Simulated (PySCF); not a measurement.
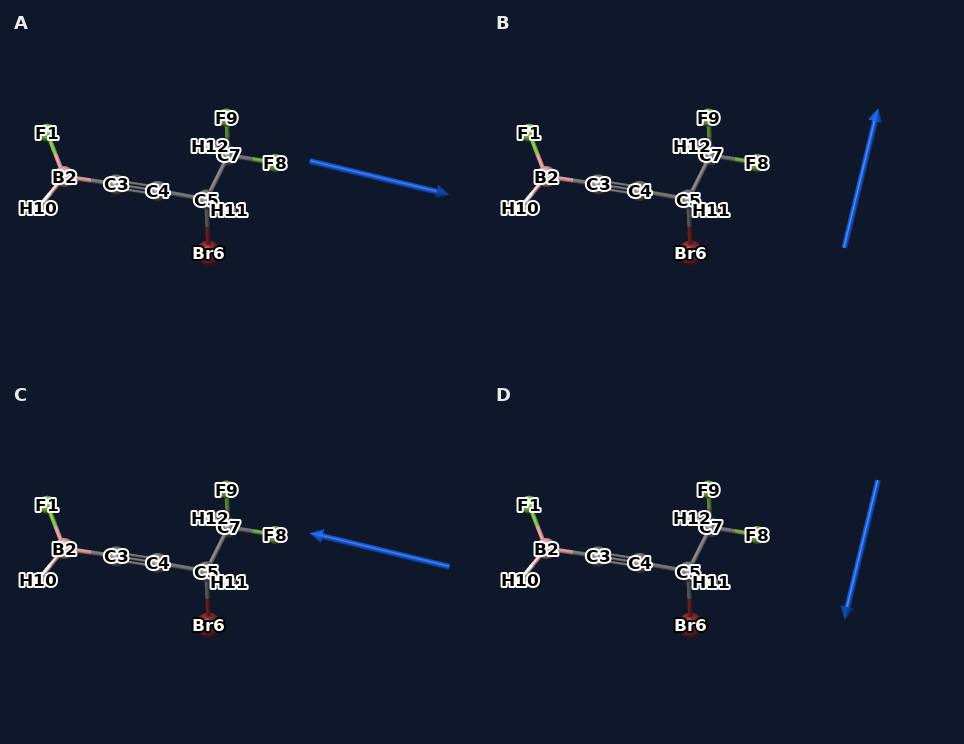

The same molecule four times, each with an arrow. The computed structure is the end point of a GFN2-xTB optimisation. No frequency run is at hand to confirm it as a minimum. Properties computed with B3LYP/pcJ-1 (pcSseg-1 on Br), gas phase (PySCF 2.14.0).

> Which arrow points along the dipole moment, from the negative to the positive end?

D. The dipole moment is 1.03 D; it points from the side of F9 to the side of Br6, H10 (the outermost atoms at the two ends).

The geometry is semi-empirical. Around B, Br such bond lengths and angles can be off by a tenth of an ångström or more and by several degrees, and values that hang on the shape move with them.

Timing: the PySCF run behind this (12 atoms in its input) needed 1.8 min of wall time on one thread of Intel Xeon Platinum 8259CL, with a peak memory of 1.2 GiB. The host was shared, so the time is rough.
